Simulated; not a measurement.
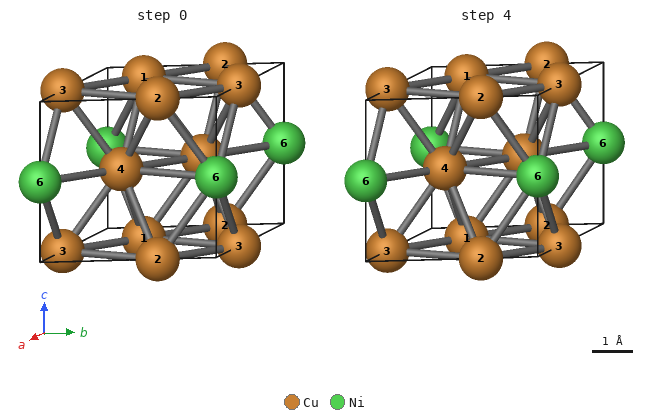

The structure of solid Cu5Ni (a generated structure, set up in P-62m) (coarse preliminary run) before (left) and after (right) a relaxation, at one scale.

A ball-and-stick model of the cell of the calculation, seen slightly off an axis.

The calculation used DFT PBE, scalar-relativistic, plane waves, PAW.

Input file:
```yaml
crystal:
  lattice:
    - [4.52228976, 0.0, 0.0]
    - [-2.26114488, 3.91641781, 0.0]
    - [0.0, 0.0, 4.17403711]
  atoms:
    - { symbol: Cu, position: [0.33333333, 0.33333333, 0.0] }
    - { symbol: Cu, position: [0.0, 0.66666667, 0.0] }
    - { symbol: Cu, position: [0.66666667, 0.0, 0.0] }
    - { symbol: Cu, position: [0.66666667, 0.33333333, 0.5] }
    - { symbol: Cu, position: [0.33333333, 0.66666667, 0.5] }
    - { symbol: Ni, position: [0.0, 0.0, 0.5], spin: 2.0 }
basis:
  ecutwfc: 420
kpoints:
  mp_grid: { grid: [6, 6, 4] }
hamiltonian:
  xc: pbe
scf:
  occupations: { method: gaussian, width: 0.1 }
  lower_state_search: "off"
output:
  forces: true
  stress: true
  eigenvalues: true
  populations: true
magnetization:
  spin_polarized: true
relax:
  adjacent_minimum: "off"
  f_tol: 0.04
  max_steps: 70
  cell: { stress_tol: 0.4 }
```

Command:
```bash
dft run input.yaml --threads 1 --pin off --max-ram 2560MiB --backend cpu --events-out ev --progress --plain --runs-dir out
```

Describe what moved and what it gained.

Answer. The energy falls by 97.8 meV per cell of the calculation in 3 accepted moves (4 points after the start). Largest force component: 0.16 eV/Å at the start, 0.0035 eV/Å at the end. The pressure goes from −6.22 to 0.02 GPa. At 1 point the geometry stayed and the basis and grid were re-selected for the new cell (energy shift of 2.8 meV per cell of the calculation at most each time). The largest moves relative to the cell, 0.015 Å, are those of Cu1, Cu2 and Cu3. Cu1 goes along [−1 −1 0]. Ni stays in place. Cell: a = b 4.522 → 4.407 Å (−2.5 %), c 4.174 → 4.191 Å (+0.4 %). Volume −4.6 %. Among the contacts that change: Cu1–Cu2 2.611 → 2.519 Å, Cu4–Cu5 2.611 → 2.545 Å, Cu4–Ni6 2.611 → 2.545 Å, Cu1–Cu2 (another image) 2.611 → 2.558 Å. The space group stays P-62m (No. 189). The program noted that the starting moments weren't kept.

Limits of the set-up: the k-point mesh is coarse for a cell with partly filled bands.

The PBE cell relaxation behind this (6 atoms in its input) took 4.8 min on one thread of Intel Xeon at 2.5 GHz (Skylake/Cascade Lake), with a peak memory of 0.49 GiB. The host was shared, and the program was a development build.
